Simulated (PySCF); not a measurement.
```xyz
4
charge 0, multiplicity 1
N     1.1428   -0.1170   -0.1270
H     0.9650   -0.7121   -0.9268
H     1.7238    0.6472   -0.4488
H     1.6964   -0.6562    0.5272
```

Describe the molecule in this file.

Formula NH3. The point group is C3v. Coordination: 1 N trigonal pyramidal.

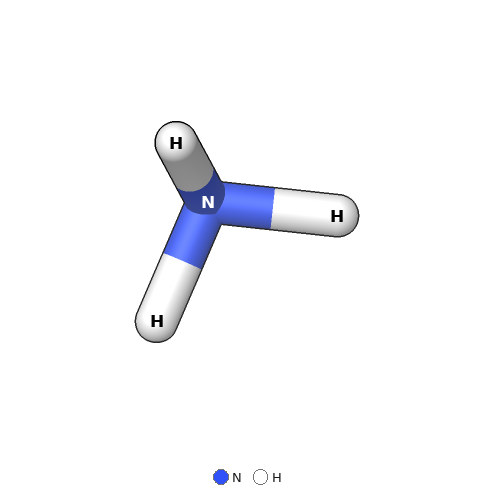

(Drawn from a calculation with PySCF.)

Run time: the PBE0-D4/def2-TZVP vibrational analysis behind this (4 atoms in its input) took 9.4 s on 4 threads of virtual AMD Turin. The host was shared, so the time is rough.
